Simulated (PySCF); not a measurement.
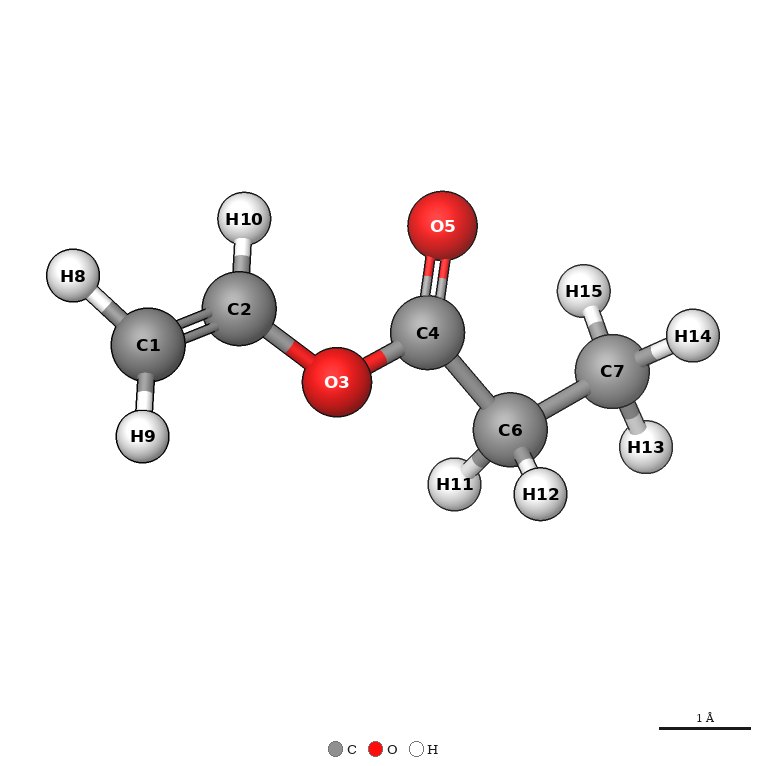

The view is orthographic, and the bar gives the scale. Geometry: a distorted geometry made from a computed GFN2-xTB structure, not a minimum.

Write Cartesian coordinates in Å in the frame of the picture: x to the right, y up, z towards the viewer, origin at the mean of the atomic positions.

```xyz
15
C5H8O2
C   -2.86   0.15   1.71
C   -1.85   0.55   0.89
O   -0.77  -0.26   0.60
C    0.24   0.29   0.01
O    0.40   1.47  -0.24
C    1.15  -0.79  -0.51
C    2.28  -0.14  -1.28
H   -3.70   0.92   1.75
H   -2.92  -0.86   2.27
H   -1.80   1.55   0.42
H    0.53  -1.40  -1.30
H    1.49  -1.50   0.25
H    2.66  -0.98  -2.01
H    3.18   0.26  -0.66
H    1.97   0.75  -1.92
```

Time and hardware: the PBE0/pcSseg-1 NMR shielding run behind this (15 atoms in its input) needed 16 s (wall time) on one thread (processor not recorded).
